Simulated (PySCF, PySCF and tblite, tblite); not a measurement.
# C5H6O2SeSi: telling isomers apart by computed NMR, part 2 of 4

PySCF and tblite. Atoms count from 0.

## Step 7: Shieldings, isomer B, conformer 1: B97-2/pcSseg-1 in benzene

Job settings and geometry (Å):

```
{"job": {"xc": "B97-2", "basis": "pcSseg-1", "solvent": "benzene", "kind": "nmr", "pop": false}, "charge": 0, "multiplicity": 1}
O      1.125900     2.819245    -0.703855
C      0.820467     1.675264    -0.418114
C     -0.558422     1.200217    -0.300131
C     -0.863666    -0.070056     0.016246
Si    -2.594819    -0.831624     0.204546
O      0.105029    -0.994959     0.246897
C      1.385712    -0.619252     0.154054
Se     2.489065    -2.126591     0.530561
C      1.797496     0.621844    -0.154985
H     -1.347835     1.912200    -0.477906
H     -2.687921    -1.920221    -0.766567
H     -2.686639    -1.345884     1.569618
H     -3.563459     0.227706    -0.053987
H      3.728219    -1.405221     0.346976
H      2.846460     0.865321    -0.215265
```

The program printed:

```text
coarse grid: 64840 points
cycle   1  E = -3035.6431593322  dE =  6.312e-01  |g| = 1.080e+00  |ddm| = 4.017e+00
cycle   2  E = -3034.4740472765  dE =  1.169e+00  |g| = 2.392e+00  |ddm| = 4.950e+00
cycle   3  E = -3035.7720318621  dE = -1.298e+00  |g| = 4.481e-01  |ddm| = 4.628e+00
cycle   4  E = -3035.8060242592  dE = -3.399e-02  |g| = 2.717e-01  |ddm| = 6.947e-01
cycle   5  E = -3035.8190434732  dE = -1.302e-02  |g| = 8.964e-02  |ddm| = 2.386e-01
cycle   6  E = -3035.8204338017  dE = -1.390e-03  |g| = 3.014e-02  |ddm| = 8.903e-02
cycle   7  E = -3035.8206658098  dE = -2.320e-04  |g| = 9.251e-03  |ddm| = 3.159e-02
cycle   8  E = -3035.8206802985  dE = -1.449e-05  |g| = 3.548e-03  |ddm| = 9.323e-03
cycle   9  E = -3035.8206835209  dE = -3.222e-06  |g| = 3.853e-04  |ddm| = 4.490e-03
final grid: 135688 points
cycle  10  E = -3035.8206612127  dE = -2.665e-08  |g| = 5.061e-04  |ddm| = 2.236e-03
cycle  11  E = -3035.8206610952  dE =  1.175e-07  |g| = 9.535e-04  |ddm| = 1.420e-03
cycle  12  E = -3035.8206612643  dE = -1.691e-07  |g| = 1.230e-04  |ddm| = 9.802e-04
cycle  13  E = -3035.8206612679  dE = -3.664e-09  |g| = 2.621e-05  |ddm| = 1.514e-04
cycle  14  E = -3035.8206612681  dE = -1.401e-10  |g| = 7.375e-06  |ddm| = 3.211e-05
converged SCF energy = -3035.8206612681

GIAO shielding tensors (ppm)
atom      isotropic    diamagn.    paramagn.     s11        s22        s33       span
  0 O     -153.731     400.082    -553.813   -587.501   -221.616    347.924    935.425
  1 C       15.339     245.337    -229.998    -67.919     -4.230    118.165    186.085
  2 C       54.508     258.296    -203.788    -47.961     71.108    140.378    188.339
  3 C       15.252     255.657    -240.406    -81.684     24.446    102.993    184.676
  4 Si     425.127     880.446    -455.319    397.156    421.461    456.765     59.609
  5 O       87.830     402.129    -314.299    -42.261    -17.958    323.709    365.970
  6 C       10.682     251.476    -240.794    -75.678     20.755     86.969    162.647
  7 Se    1592.803    2997.274   -1404.471   1084.983   1403.526   2289.900   1204.918
  8 C       63.052     258.507    -195.454    -24.873     85.220    128.809    153.682
  9 H       25.241      32.713      -7.472     23.289     23.467     28.967      5.679
 10 H       27.475      28.591      -1.116     24.122     26.339     31.965      7.843
 11 H       27.480      28.600      -1.120     24.121     26.355     31.964      7.843
 12 H       27.760      28.633      -0.873     24.175     26.499     32.606      8.430
 13 H       27.808      29.416      -1.607     18.815     25.139     39.471     20.655
 14 H       25.263      32.740      -7.477     22.276     23.044     30.468      8.192
```

It took 32 s on 1 thread of AMD EPYC 7B13, shared host; peak memory 1.2 GiB.

In short: HOMO -6.73 eV, LUMO -1.44 eV; dipole 4.10 D.

## Step 8: Single-point energy, isomer B, conformer 1: B3LYP/def2-SVP in benzene

Changed since step 7:

```diff
@@ -1,2 +1,2 @@
-{"job": {"xc": "B97-2", "basis": "pcSseg-1", "solvent": "benzene", "kind": "nmr", "pop": false}, "charge": 0, "multiplicity": 1}
+{"job": {"xc": "B3LYP", "basis": "def2-SVP", "solvent": "benzene", "kind": "sp"}, "charge": 0, "multiplicity": 1}
 O      1.125900     2.819245    -0.703855
```

The program printed:

```text
coarse grid: 64840 points
cycle   1  E = -3034.8238959420  dE =  6.824e-01  |g| = 9.474e-01  |ddm| = 4.612e+00
cycle   2  E = -3032.8969924381  dE =  1.927e+00  |g| = 2.790e+00  |ddm| = 6.122e+00
cycle   3  E = -3034.9632685287  dE = -2.066e+00  |g| = 4.266e-01  |ddm| = 5.787e+00
cycle   4  E = -3034.9944495298  dE = -3.118e-02  |g| = 2.858e-01  |ddm| = 8.269e-01
cycle   5  E = -3035.0098531591  dE = -1.540e-02  |g| = 9.003e-02  |ddm| = 2.835e-01
cycle   6  E = -3035.0115521813  dE = -1.699e-03  |g| = 2.827e-02  |ddm| = 1.126e-01
cycle   7  E = -3035.0117530781  dE = -2.009e-04  |g| = 1.052e-02  |ddm| = 3.881e-02
cycle   8  E = -3035.0117729469  dE = -1.987e-05  |g| = 3.644e-03  |ddm| = 1.301e-02
cycle   9  E = -3035.0117760649  dE = -3.118e-06  |g| = 4.592e-04  |ddm| = 6.288e-03
final grid: 135688 points
cycle  10  E = -3035.0117688843  dE = -1.059e-08  |g| = 5.872e-04  |ddm| = 2.227e-03
cycle  11  E = -3035.0117687694  dE =  1.149e-07  |g| = 9.935e-04  |ddm| = 1.681e-03
cycle  12  E = -3035.0117689503  dE = -1.809e-07  |g| = 1.816e-04  |ddm| = 1.184e-03
cycle  13  E = -3035.0117689570  dE = -6.747e-09  |g| = 2.785e-05  |ddm| = 2.575e-04
cycle  14  E = -3035.0117689572  dE = -1.892e-10  |g| = 9.088e-06  |ddm| = 4.206e-05
converged SCF energy = -3035.0117689572
```

It took 12 s on 1 thread of AMD EPYC 7B13, shared host; peak memory 0.89 GiB.

This run: HOMO -6.57 eV, LUMO -1.39 eV; dipole 3.92 D.

## Step 9: The ensemble, isomer B: properties at B97-2/pcSseg-1 in benzene

Job settings and geometry (Å):

```
{"job": {"study": "conf", "smiles": "O=c1cc([SiH3])oc([SeH])c1", "search": {"seed": 6784, "n_embed": 60, "ff_keep": 14, "window": 2.5, "nmax": 2, "temps": [250, 298.15, 350], "t_ref": 298.15, "order": 0.002}, "level": {"nmr": {"xc": "B97-2", "basis": "pcSseg-1", "solvent": "benzene"}, "sp": {"xc": "B3LYP", "basis": "def2-SVP", "solvent": "benzene"}}, "kind": "conf"}, "charge": 0, "multiplicity": 1}
O      1.125900     2.819245    -0.703855
C      0.820467     1.675264    -0.418114
C     -0.558422     1.200217    -0.300131
C     -0.863666    -0.070056     0.016246
Si    -2.594819    -0.831624     0.204546
O      0.105029    -0.994959     0.246897
C      1.385712    -0.619252     0.154054
Se     2.489065    -2.126591     0.530561
C      1.797496     0.621844    -0.154985
H     -1.347835     1.912200    -0.477906
H     -2.687921    -1.920221    -0.766567
H     -2.686639    -1.345884     1.569618
H     -3.563459     0.227706    -0.053987
H      3.728219    -1.405221     0.346976
H      2.846460     0.865321    -0.215265
```

The program printed:

```text
conformer  sym    E(xTB)   E(DFT)   G(298.15 K)  weight  dipole/D
    1     Cs      0.000    0.000    0.000   1.0000    3.917

mean shielding (ppm) by class
class atoms           250 K   298.15 K      350 K
  0 O  0           -153.731   -153.731   -153.731
  1 C  1             15.339     15.339     15.339
  2 C  2             54.508     54.508     54.508
  3 C  3             15.252     15.252     15.252
  4 Si 4            425.127    425.127    425.127
  5 O  5              87.83      87.83      87.83
  6 C  6             10.682     10.682     10.682
  7 Se 7           1592.803   1592.803   1592.803
  8 C  8             63.052     63.052     63.052
  9 H  9             25.241     25.241     25.241
 10 H  10,11,12      27.572     27.572     27.572
 11 H  13            27.808     27.808     27.808
 12 H  14            25.263     25.263     25.263
```

The search (ETKDG and KDG, UFF, GFN2-xTB) embedded 60 structures, kept 1 distinct ones after the force field and 1 after xTB; 1 was carried on (window 2.5 kcal/mol at the search's own energies). Energies: B3LYP/def2-SVP in benzene with D3(BJ).

Conformer by conformer (298 K):

```
no.  group  mirror pair  ΔE xTB  ΔE DFT    ΔG  weight (%)  μ (D)  O5–C6–Se7–H13 (°)     A, B, C (GHz)
  1     Cs           no    0.00    0.00  0.00       100.0   3.92                180  1.22, 0.61, 0.41
```

Energies in kcal/mol. ΔG holds xTB vibrations and rotation, symmetry numbers and mirror pairs.

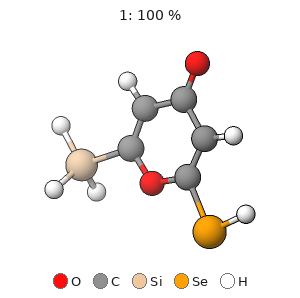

The one conformer.

Shifts against references run at the same level (1H TMS 31.81, 13C TMS 186.6, 29Si TMS 354.3 ppm of shielding), by class of atoms, at 298 K:

```
        atoms                                          environment     average
           C6  substituted aromatic carbon next to the ring oxygen       175.9
           C3  substituted aromatic carbon next to the ring oxygen       171.3
           C1                                 ring carbonyl carbon       171.2
           C2                                          aromatic CH       132.1
           C8                                          aromatic CH       123.5
           H9                           hydrogen on an aromatic CH        6.57
          H14                           hydrogen on an aromatic CH        6.55
H10, H11, H12                    hydrogen on a silicon bonded to C        4.24
          H13                   hydrogen on a selenium bonded to C        4.00
           O0                                      carbonyl oxygen  -153.7 (σ)
           O5                                 aromatic ring oxygen    87.8 (σ)
          Si4                             silicon bonded to C, 3 H       -70.8
          Se7                              selenium bonded to C, H    1593 (σ)
```

Effective distances for nuclear Overhauser effects, ⟨r⁻⁶⟩^(−1/6) over all pairs of two classes (Å): H13···H14 2.50; H9···H10 3.27.

## Step 10: GFN2-xTB relaxation, isomer C, conformer 1

Job settings and geometry (Å):

```
{"job": {"xc": "GFN2-xTB", "basis": "xTB", "kind": "relax"}, "charge": 0, "multiplicity": 1}
O     -0.354500    -2.342300    -0.479500
C     -0.676900    -1.189700    -0.240900
C     -2.066300    -0.740700    -0.171500
C     -2.354800     0.547300     0.050200
O     -1.420100     1.492500     0.224200
C     -0.122500     1.116400     0.192600
Se     0.868600     2.718400     0.470700
C      0.316600    -0.140000    -0.007800
Si     2.123100    -0.704800    -0.039600
H     -2.846600    -1.469700    -0.312800
H     -3.354600     0.954900     0.107800
H      2.173300     2.117200     0.347100
H      2.714100    -0.165600    -1.290300
H      2.777600    -0.060500     1.132300
H      2.218500    -2.166500     0.052800
```

The program printed:

```text
step      E/eV     max force
  0    -728.45089    0.363
  1    -728.45475    0.226
  2    -728.45787    0.149
  3    -728.45824    0.112
  4    -728.45854    0.056
  5    -728.45869    0.028
  6    -728.45874    0.019
  7    -728.45879    0.017
  8    -728.45882    0.013
  9    -728.45884    0.014
 10    -728.45886    0.018
 11    -728.45888    0.015
 12    -728.45892    0.018
 13    -728.45896    0.019
 14    -728.45900    0.019
 15    -728.45903    0.014
 16    -728.45905    0.010
 17    -728.45907    0.014
 18    -728.45910    0.020
 19    -728.45912    0.019
 20    -728.45914    0.012
 21    -728.45916    0.011
 22    -728.45918    0.012
 23    -728.45920    0.013
 24    -728.45922    0.014
 25    -728.45924    0.013
 26    -728.45928    0.017
 27    -728.45933    0.021
 28    -728.45939    0.023
 29    -728.45945    0.019
 30    -728.45952    0.023
 31    -728.45961    0.040
 32    -728.45978    0.055
 33    -728.46011    0.071
 34    -728.46061    0.103
 35    -728.46135    0.107
 36    -728.46252    0.102
 37    -728.46184    0.223
 38    -728.46428    0.182
 39    -728.46598    0.122
 40    -728.46779    0.180
 41    -728.46979    0.099
 42    -728.47226    0.102
 43    -728.47586    0.121
 44    -728.47751    0.221
 45    -728.47947    0.154
 46    -728.48098    0.127
 47    -728.48274    0.135
 48    -728.48535    0.124
 49    -728.48663    0.090
 50    -728.48799    0.090
 51    -728.48935    0.103
 52    -728.49098    0.114
 53    -728.49308    0.138
 54    -728.49561    0.173
 55    -728.49778    0.133
 56    -728.49942    0.101
 57    -728.50091    0.112
 58    -728.50281    0.171
 59    -728.50574    0.176
 60    -728.50795    0.103
 61    -728.50899    0.075
 62    -728.50947    0.074
 63    -728.51002    0.101
 64    -728.51058    0.086
 65    -728.51264    0.090
 66    -728.51378    0.106
 67    -728.51532    0.112
 68    -728.51629    0.093
 69    -728.51707    0.062
 70    -728.51761    0.087
 71    -728.51823    0.067
 72    -728.51886    0.066
 73    -728.51942    0.069
 74    -728.51988    0.058
 75    -728.52038    0.058
 76    -728.52083    0.052
 77    -728.52111    0.037
 78    -728.52125    0.037
 79    -728.52137    0.031
 80    -728.52151    0.026
 81    -728.52166    0.030
 82    -728.52178    0.025
 83    -728.52185    0.021
 84    -728.52191    0.025
 85    -728.52199    0.026
 86    -728.52208    0.026
 87    -728.52219    0.025
 88    -728.52229    0.028
 89    -728.52236    0.022
 90    -728.52242    0.021
 91    -728.52247    0.018
 92    -728.52251    0.016
 93    -728.52256    0.017
 94    -728.52261    0.018
 95    -728.52267    0.024
 96    -728.52273    0.026
 97    -728.52276    0.017
 98    -728.52278    0.009
 99    -728.52279    0.010
100    -728.52281    0.014
101    -728.52284    0.017
102    -728.52286    0.015
103    -728.52288    0.008
104    -728.52288    0.005
105    -728.52289    0.005
106    -728.52289    0.005
107    -728.52289    0.006
108    -728.52290    0.005
109    -728.52290    0.005
110    -728.52291    0.006
111    -728.52291    0.006
112    -728.52291    0.005
113    -728.52292    0.003
```

The energy fell by 0.072 eV, and the atoms moved 0.48 Å (root mean square).

## Step 11: Shieldings, isomer C, conformer 1: B97-2/pcSseg-1 in benzene

Job settings and geometry (Å):

```
{"job": {"xc": "B97-2", "basis": "pcSseg-1", "solvent": "benzene", "kind": "nmr", "pop": false}, "charge": 0, "multiplicity": 1}
O     -0.163544    -2.202759    -0.640254
C     -0.600085    -1.097534    -0.340935
C     -2.005428    -0.727050    -0.299620
C     -2.344126     0.524346     0.044883
O     -1.457606     1.477560     0.360568
C     -0.140606     1.167969     0.333439
Se     0.790851     2.748909     0.832259
C      0.338716    -0.044281     0.007049
Si     2.076001    -0.774910    -0.123482
H     -2.754954    -1.460354    -0.545824
H     -3.360488     0.888886     0.101995
H      2.102545     2.159316     0.722181
H      2.307524    -1.165758    -1.506127
H      3.007636     0.317705     0.234057
H      2.199217    -1.845107     0.855119
```

The program printed:

```text
coarse grid: 64840 points
cycle   1  E = -3035.6422757404  dE =  7.002e-01  |g| = 1.081e+00  |ddm| = 4.075e+00
cycle   2  E = -3034.6934823446  dE =  9.488e-01  |g| = 2.223e+00  |ddm| = 4.611e+00
cycle   3  E = -3035.7764542216  dE = -1.083e+00  |g| = 4.473e-01  |ddm| = 4.246e+00
cycle   4  E = -3035.8122911052  dE = -3.584e-02  |g| = 2.235e-01  |ddm| = 6.541e-01
cycle   5  E = -3035.8208533700  dE = -8.562e-03  |g| = 7.328e-02  |ddm| = 1.966e-01
cycle   6  E = -3035.8217213868  dE = -8.680e-04  |g| = 2.639e-02  |ddm| = 7.322e-02
cycle   7  E = -3035.8218963656  dE = -1.750e-04  |g| = 7.301e-03  |ddm| = 2.824e-02
cycle   8  E = -3035.8219062239  dE = -9.858e-06  |g| = 2.672e-03  |ddm| = 8.170e-03
final grid: 135688 points
cycle   9  E = -3035.8219161496  dE =  3.835e-06  |g| = 4.755e-03  |ddm| = 9.110e-03
cycle  10  E = -3035.8218980528  dE =  1.810e-05  |g| = 9.834e-03  |ddm| = 1.649e-02
cycle  11  E = -3035.8219216636  dE = -2.361e-05  |g| = 1.097e-03  |ddm| = 1.147e-02
cycle  12  E = -3035.8219219064  dE = -2.428e-07  |g| = 1.037e-04  |ddm| = 8.768e-04
cycle  13  E = -3035.8219219086  dE = -2.260e-09  |g| = 1.688e-05  |ddm| = 9.476e-05
cycle  14  E = -3035.8219219087  dE = -5.184e-11  |g| = 1.151e-05  |ddm| = 2.229e-05
converged SCF energy = -3035.8219219087

GIAO shielding tensors (ppm)
atom      isotropic    diamagn.    paramagn.     s11        s22        s33       span
  0 O     -153.859     401.724    -555.583   -563.273   -211.330    313.026    876.298
  1 C        8.484     247.029    -238.545    -66.553    -30.225    122.231    188.784
  2 C       68.448     259.202    -190.754    -22.489     76.841    150.992    173.481
  3 C       25.943     249.670    -223.727    -78.742     46.603    109.967    188.708
  4 O       84.526     398.280    -313.754    -43.153    -22.980    319.711    362.865
  5 C        8.069     253.889    -245.820    -83.257     25.881     81.582    164.840
  6 Se    1593.386    2998.403   -1405.017   1061.469   1497.306   2221.382   1159.913
  7 C       60.130     262.672    -202.542    -16.771     59.285    137.876    154.646
  8 Si     431.856     881.608    -449.751    414.100    419.726    461.743     47.642
  9 H       25.477      30.263      -4.786     23.830     25.275     27.326      3.496
 10 H       23.915      27.986      -4.071     20.523     24.545     26.677      6.154
 11 H       26.929      30.253      -3.324     16.194     25.502     39.091     22.897
 12 H       27.458      29.609      -2.150     24.291     25.435     32.649      8.358
 13 H       27.731      30.620      -2.889     23.241     29.217     30.734      7.493
 14 H       27.460      29.602      -2.142     24.297     25.430     32.653      8.356
```

Wall time 32 s (1 thread of AMD EPYC 7B13, shared host); peak memory 1.2 GiB.

This run: HOMO -6.79 eV, LUMO -1.35 eV; dipole 3.62 D.

## Step 12: Single-point energy, isomer C, conformer 1: B3LYP/def2-SVP in benzene

Changed since step 11:

```diff
@@ -1,2 +1,2 @@
-{"job": {"xc": "B97-2", "basis": "pcSseg-1", "solvent": "benzene", "kind": "nmr", "pop": false}, "charge": 0, "multiplicity": 1}
+{"job": {"xc": "B3LYP", "basis": "def2-SVP", "solvent": "benzene", "kind": "sp"}, "charge": 0, "multiplicity": 1}
 O     -0.163544    -2.202759    -0.640254
```

The program printed:

```text
coarse grid: 64840 points
cycle   1  E = -3034.8254002058  dE =  7.478e-01  |g| = 9.453e-01  |ddm| = 4.664e+00
cycle   2  E = -3033.6684533344  dE =  1.157e+00  |g| = 2.378e+00  |ddm| = 5.354e+00
cycle   3  E = -3034.9834188029  dE = -1.315e+00  |g| = 3.550e-01  |ddm| = 4.757e+00
cycle   4  E = -3035.0038309780  dE = -2.041e-02  |g| = 2.211e-01  |ddm| = 6.433e-01
cycle   5  E = -3035.0130834484  dE = -9.252e-03  |g| = 6.260e-02  |ddm| = 2.085e-01
cycle   6  E = -3035.0138706738  dE = -7.872e-04  |g| = 2.029e-02  |ddm| = 7.634e-02
cycle   7  E = -3035.0139760703  dE = -1.054e-04  |g| = 7.396e-03  |ddm| = 2.931e-02
cycle   8  E = -3035.0139867456  dE = -1.068e-05  |g| = 2.238e-03  |ddm| = 9.015e-03
cycle   9  E = -3035.0139879013  dE = -1.156e-06  |g| = 5.052e-04  |ddm| = 4.153e-03
final grid: 135688 points
cycle  10  E = -3035.0140103537  dE =  2.344e-08  |g| = 7.759e-04  |ddm| = 2.685e-03
cycle  11  E = -3035.0140100853  dE =  2.684e-07  |g| = 1.365e-03  |ddm| = 2.148e-03
cycle  12  E = -3035.0140104798  dE = -3.945e-07  |g| = 1.890e-04  |ddm| = 1.513e-03
cycle  13  E = -3035.0140104868  dE = -7.044e-09  |g| = 3.778e-05  |ddm| = 2.709e-04
cycle  14  E = -3035.0140104872  dE = -3.683e-10  |g| = 5.110e-06  |ddm| = 5.191e-05
converged SCF energy = -3035.0140104872
```

Run time: 13 s. Hardware: 1 thread of AMD EPYC 7B13, shared host; peak memory 0.87 GiB.

This run: HOMO -6.62 eV, LUMO -1.30 eV; dipole 3.55 D.

## Step 13: Averages, isomer C: properties at B97-2/pcSseg-1 in benzene

Job settings and geometry (Å):

```
{"job": {"study": "conf", "smiles": "O=c1ccoc([SeH])c1[SiH3]", "search": {"seed": 6784, "n_embed": 60, "ff_keep": 14, "window": 2.5, "nmax": 2, "temps": [250, 298.15, 350], "t_ref": 298.15, "order": 0.002}, "level": {"nmr": {"xc": "B97-2", "basis": "pcSseg-1", "solvent": "benzene"}, "sp": {"xc": "B3LYP", "basis": "def2-SVP", "solvent": "benzene"}}, "kind": "conf"}, "charge": 0, "multiplicity": 1}
O     -0.163544    -2.202759    -0.640254
C     -0.600085    -1.097534    -0.340935
C     -2.005428    -0.727050    -0.299620
C     -2.344126     0.524346     0.044883
O     -1.457606     1.477560     0.360568
C     -0.140606     1.167969     0.333439
Se     0.790851     2.748909     0.832259
C      0.338716    -0.044281     0.007049
Si     2.076001    -0.774910    -0.123482
H     -2.754954    -1.460354    -0.545824
H     -3.360488     0.888886     0.101995
H      2.102545     2.159316     0.722181
H      2.307524    -1.165758    -1.506127
H      3.007636     0.317705     0.234057
H      2.199217    -1.845107     0.855119
```

The program printed:

```text
conformer  sym    E(xTB)   E(DFT)   G(298.15 K)  weight  dipole/D
    1     Cs      0.000    0.000    0.000   1.0000    3.548

mean shielding (ppm) by class
class atoms           250 K   298.15 K      350 K
  0 O  0           -153.859   -153.859   -153.859
  1 C  1              8.485      8.485      8.485
  2 C  2             68.448     68.448     68.448
  3 C  3             25.942     25.942     25.942
  4 O  4             84.526     84.526     84.526
  5 C  5              8.069      8.069      8.069
  6 Se 6           1593.386   1593.386   1593.386
  7 C  7              60.13      60.13      60.13
  8 Si 8            431.856    431.856    431.856
  9 H  9             25.477     25.477     25.477
 10 H  10            23.915     23.915     23.915
 11 H  11            26.929     26.929     26.929
 12 H  12,13,14       27.55      27.55      27.55
```

The search (ETKDG and KDG, UFF, GFN2-xTB) embedded 60 structures, kept 1 distinct ones after the force field and 1 after xTB; 1 was carried on (window 2.5 kcal/mol at the search's own energies). Energies: B3LYP/def2-SVP in benzene with D3(BJ).

Conformer by conformer (298 K):

```csv
no.,group,mirror pair,ΔE xTB,ΔE DFT,ΔG,weight (%),μ (D),O4–C5–Se6–H11 (°),"A, B, C (GHz)"
1,Cs,no,0.00,0.00,0.00,100.0,3.55,-180,"1.47, 0.72, 0.49"
```

Energies in kcal/mol. ΔG holds xTB vibrations and rotation, symmetry numbers and mirror pairs.

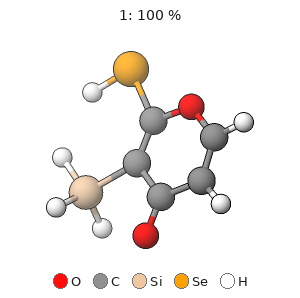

The one conformer.

Shifts against references run at the same level (1H TMS 31.81, 13C TMS 186.6, 29Si TMS 354.3 ppm of shielding), by class of atoms, at 298 K:

| atoms | environment | average |
| --- | --- | --- |
| C5 | substituted aromatic carbon next to the ring oxygen | 178.5 |
| C1 | ring carbonyl carbon | 178.1 |
| C3 | aromatic CH next to the ring oxygen | 160.6 |
| C7 | substituted aromatic carbon | 126.5 |
| C2 | aromatic CH | 118.1 |
| H10 | hydrogen on an aromatic CH next to the ring oxygen | 7.90 |
| H9 | hydrogen on an aromatic CH | 6.33 |
| H11 | hydrogen on a selenium bonded to C | 4.88 |
| H12, H13, H14 | hydrogen on a silicon bonded to C | 4.26 |
| O0 | carbonyl oxygen | -153.9 (σ) |
| O4 | aromatic ring oxygen | 84.5 (σ) |
| Se6 | selenium bonded to C, H | 1593 (σ) |
| Si8 | silicon bonded to C, 3 H | -77.5 |

Effective distances for nuclear Overhauser effects, ⟨r⁻⁶⟩^(−1/6) over all pairs of two classes (Å): H9···H10 2.51; H11···H12 2.52.

(Continued in part 3 of 4.)
